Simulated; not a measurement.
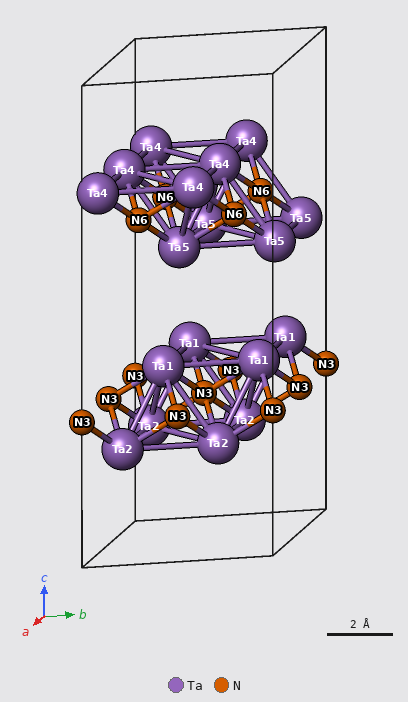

Fig. 1: The structure (ball-and-stick view of the 2 × 2 repeat of the cell, with the vacuum cut short, seen slightly off an axis; atoms are numbered from 1 in the order of the input).

# Mending a single-point calculation on Ta2N

System: Ta2N (slab, 6 atoms in the cell).
Method of run 1: DFT, PBE, dispersion d3bj, plane waves, PAW, PAW set soft_1, Ueff = 30 eV on Ta f.

Text and figures count atoms from 1; the logs count them from 0 in places.

**Input file, run 1**
```yaml
crystal:
  lattice:
    - [3.0708587578, 0.0, 0.0]
    - [-1.5354293789, 2.6594416957, 0.0]
    - [0.0, 0.0, 22.2140393041]
  atoms:
    - { symbol: Ta, position: [0.3333333333, 0.6666666667, 0.3086795498] }
    - { symbol: Ta, position: [0.6666666667, 0.3333333333, 0.2025745943] }
    - { symbol: "N", position: [0.0, 0.0, 0.2556270721] }
    - { symbol: Ta, position: [0.0, 1.1666666667, 0.5858474961] }
    - { symbol: Ta, position: [0.3333333333, 0.8333333333, 0.4797425406] }
    - { symbol: "N", position: [-0.3333333333, 0.5, 0.5327950183] }
basis:
  ecutwfc: 420
kpoints:
  mp_grid: { grid: [12, 12, 1] }
hamiltonian:
  xc: pbe
  pseudopotentials: { kind: paw, paw: { folder: soft_1 } }
  dispersion: d3bj
  hubbard: { sites: [{ species: Ta, l: f, u_eff: 30.0 }] }
scf:
  occupations: { method: gaussian, width: 0.1 }
  max_iter: 50
output:
  forces: true
  eigenvalues: true
efield:
  axis: 3
  dipole_correction: true
  ramp_width: 0.04
```

Launched with:
```bash
dft run input.yaml --threads 1 --pin off --max-ram 3072MiB --backend cpu --events-out ev --progress --plain --runs-dir out
```

Hardware: 1 thread of AMD EPYC 7571, 32 GiB of memory available, shared host.

**Output (run 1)**
```
Error: inconsistent input (hamiltonian.hubbard.sites[].l, hamiltonian.hubbard.sites[].shell): hamiltonian.hubbard: the Ta pseudopotential carries no l=3 pseudo-atomic shell — pick an l its table provides
```

**What should be changed in this input?**

A setting was made wrong on purpose: a U on a shell that isn't there (`hamiltonian.hubbard`). The program refused the input: “inconsistent input (hamiltonian.hubbard.sites[].l, hamiltonian.hubbard.sites[].shell): hamiltonian.hubbard: the Ta pseudopotential carries no l=3 pseudo-atomic shell — pick an l its table provides”

A run of the same system that converges differs from this input as follows (lines with − go, lines with + come):
```diff
-  hubbard: { sites: [{ species: Ta, l: f, u_eff: 30.0 }] }
-  max_iter: 50
```

**Output, shortened to warnings, some set-up lines, iterations and results (run 2)**
```
Basis set: ecut = 420 eV, 3543 PW (Γ), exchange–correlation on 48×48×300 points (8 copies of the dense FFT grid, shifted against one another)
Symmetry: 1 space group operations
k-points: 74 of 144 (time reversal used)
Initial density: superposition of atomic densities (neutral atoms: chi_scale 0, normalization atom)
[...]
SCF iter   1: F=—  HF=-40507.081421 eV  |F-HF|=—  |Δ(HF+E_count)|=         —  Δρ=8.30e-2  dr2=2.38e1  ethr=3.10e-3  p=0.000 e·Å  D=1.43e-8 V/Å  ΔV_dip=-0.00 eV  …
SCF iter   2: F=—  HF=-40502.328984 eV  |F-HF|=—  |Δ(HF+E_count)|=    4.75e0  Δρ=2.27e-2  dr2=1.23e0  ethr=3.10e-3  p=0.001 e·Å  D=5.25e-4 V/Å  ΔV_dip=-0.01 eV  …
SCF iter   3: F=—  HF=-40502.362583 eV  |F-HF|=—  |Δ(HF+E_count)|=   3.36e-2  Δρ=1.04e-2  dr2=3.08e-1  ethr=1.99e-3  p=-0.001 e·Å  D=-6.17e-4 V/Å  ΔV_dip=0.01 eV  …
SCF iter   4: F=—  HF=-40502.278014 eV  |F-HF|=—  |Δ(HF+E_count)|=   8.46e-2  Δρ=2.72e-3  dr2=2.14e-2  ethr=4.96e-4  p=0.000 e·Å  D=8.31e-5 V/Å  ΔV_dip=-0.00 eV  …
SCF iter   5: F=—  HF=-40502.274357 eV  |F-HF|=—  |Δ(HF+E_count)|=   3.66e-3  Δρ=5.04e-4  dr2=3.45e-4  ethr=3.45e-5  p=-0.000 e·Å  D=-2.99e-5 V/Å  ΔV_dip=0.00 eV  …
SCF iter   6: F=—  HF=-40502.274713 eV  |F-HF|=—  |Δ(HF+E_count)|=   3.56e-4  Δρ=1.11e-4  dr2=2.17e-5  ethr=5.56e-7  p=0.000 e·Å  D=5.87e-6 V/Å  ΔV_dip=-0.00 eV  …
SCF iter   7: F=—  HF=-40502.274777 eV  |F-HF|=—  |Δ(HF+E_count)|=   6.37e-5  Δρ=2.89e-5  dr2=1.77e-6  ethr=3.50e-8  p=-0.000 e·Å  D=-1.24e-5 V/Å  ΔV_dip=0.00 eV  …
SCF iter   8: F=-40502.274777 eV  HF=-40502.274777 eV  |F-HF|=4.33e-8  |Δ(HF+E_count)|=   1.38e-7  Δρ=6.34e-6  dr2=9.49e-8  ethr=1.61e-10  p=0.000 e·Å  D=2.19e-6 V/Å  …
SCF 1 converged in 8 iterations: F = -40502.274777 eV  dr2 = 9.49e-8
SCF converged after 8 iterations
Free energy (F): -40502.274777 eV
Harris-Foulkes:  -40502.274777 eV  (|F-HF|=4.33e-8)
Internal energy: -40502.251150 eV  (E = F + TS)
E sigma→0 (E₀):  -40502.262964 eV
Entropy (-TS):   -0.023627 eV (-3.938 meV/atom)
Fermi energy:    6.204824 eV
Dipole field:    D = 0.000042 V/Å  (p = 0.000042 e·Å, saw-weighted, corrected)
Work function:   Φ+ = 4.8079 eV   Φ− = 4.8088 eV
Levels:          The Fermi level and band energies are counted from a zero that moves with the ramp; work functions are not
--- Per-component energies (eV) ---
  E_band       = -1186.097123
  E_kinetic    = 1828.843889
  E_local      = -41601.509437  (includes V_loc(G=0)·N_el)
  E_nonlocal   = 25.998255
  E_hartree    = 20047.333341
  E_xc         = -1400.764947
  E_vxc        = -1081.249606  (∫ρ·V_xc dr)
  E_paw        = -33474.890221  (= ΣΔE_a)
  E_vpaw       = -452.810281  (= ΣTr[D̂ρ^β])
  E_aug_tail   = 0.002055  (compensation charges beyond the density's cutoff)
  E_efield     = 0.000000  (sawtooth field / dipole correction)
  E_vefield    = 0.000000  (∫n·V_field dr)
  E_ewald      = 14074.828439
  E_disp       = -2.092524  (pairwise vdW)
  E_smearing   = -0.023627  (= −TS)
  E_closure    = -0.000000  (closes the sum)
  Σ components = -40502.274777   (vs F -40502.274777, Δ=0.00e0)
--- Forces (eV/Å), atoms counted from 1 ---
  atom   1  Ta     0.08705432    -0.17327685     1.07965912
  atom   2  Ta    -0.01549073     0.02488685    -0.12858436
  atom   3  N      0.00901356    -0.06042022     0.10446714
  atom   4  Ta     0.01549160    -0.02488615     0.12876097
  atom   5  Ta    -0.08705339     0.17327753    -1.07980134
  atom   6  N     -0.00902605     0.06041892    -0.10452454
  max |Σ_I F_I| component: 2.30e-5 eV/Å
```

**The two runs side by side**

| quantity | run 1 | run 2 |
| --- | --- | --- |
| outcome | refused | converged |
| free energy per atom (eV) | – | −6750.3791 |
| gap on the mesh (eV) | – | 0.00 |
| work function (eV) | – | 4.81 |
| largest force (eV/Å) | – | 1.097 |
| SCF iterations | – | 8 |
| irreducible k-points | – | 74 |
| plane waves at Γ | – | 3543 |

Notes on run 2: Spin–orbit coupling is left out, which matters for Ta.
